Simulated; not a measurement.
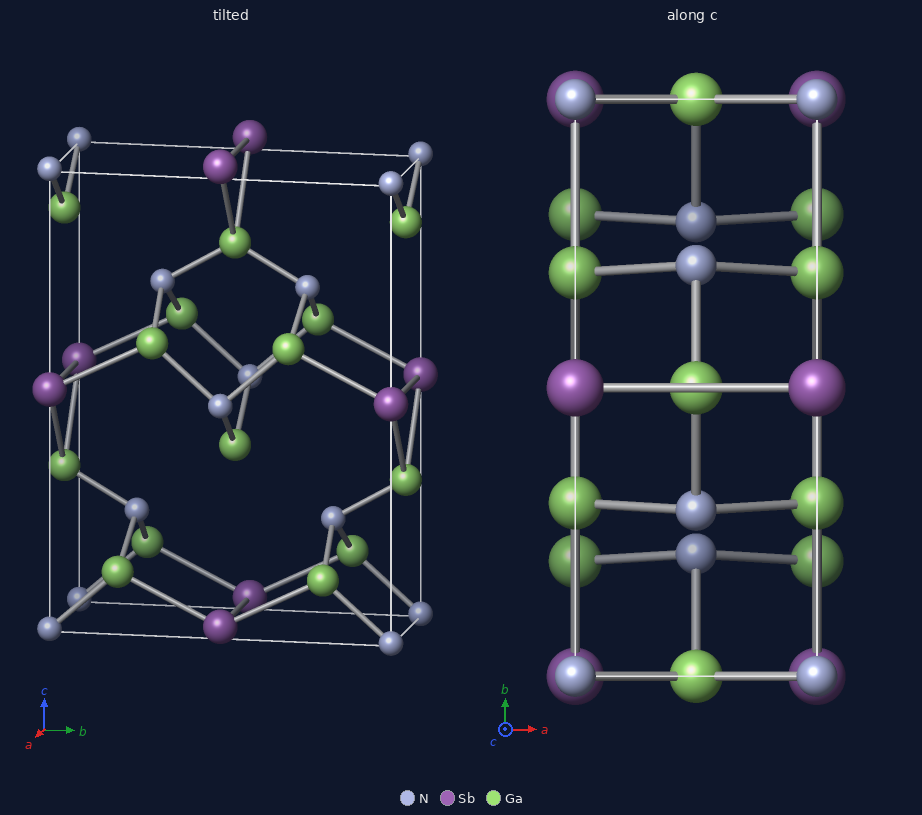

This ball-and-stick model is shown slightly off an axis and along the c axis. The conventional unit cell is drawn as a box.

Ga4SbN3, space group Amm2 (No. 38), a = 3.224 Å, b = 7.696 Å, c = 10.379 Å, α = 90.00°, β = 90.00°, γ = 90.00°. The cell started as a structure type filled with these elements by a generator (whether the compound takes this form wasn't checked). Earlier steps of the study, as a rule a relaxation of our own, may have changed the cell and positions, so they can lie some per cent off the listed ones. The program was used for an electronic-structure calculation on it.

This one geometry was computed with an electronic-structure code (DFT, plane waves, PAW) at three levels of theory: r2SCAN, PBE and PBE with spin-orbit coupling. It was relaxed beforehand with r2SCAN.

> Which level gives the highest pressure at this volume, and what does that say about its equilibrium volume?

Highest: PBE (3.8 GPa) and PBE with spin-orbit coupling (3.8 GPa), which points to the largest equilibrium volume. Lowest, with the smallest volume: r2SCAN (0.0 GPa). Levels within 0.5 GPa of each other can't be told apart.

> How does the band gap change with the level of theory?

All levels give a metal, though semilocal functionals underestimate gaps and can close a small one.

> Collect the results in a table.

| level | cutoff (eV) | k-mesh of the run's cell | gap (eV) | pressure (GPa) |
| --- | --- | --- | --- | --- |
| r2SCAN | 500 | 8×4×4 | metal | 0.0 |
| PBE | 420 | 8×4×4 | metal | 3.8 |
| PBE with spin-orbit coupling | 420 | 8×4×4 | metal | 3.8 |

Gaps are taken on the k-mesh, the band path or extra points of each run.

Run times: 3 timed runs behind this (inputs of 8 atoms) took 19 to 78 s of wall time each, on 4 threads of Arm Neoverse V1. Among them: PBE band structure, 19 s; r2SCAN single point, 22 s. Launch command: `dft run input.yaml --threads 4 --pin off --max-ram 6451MiB --backend cpu --events-out ev --progress --plain --runs-dir out`. This isn't a like-for-like benchmark. The hosts were shared, and the program was a development build.
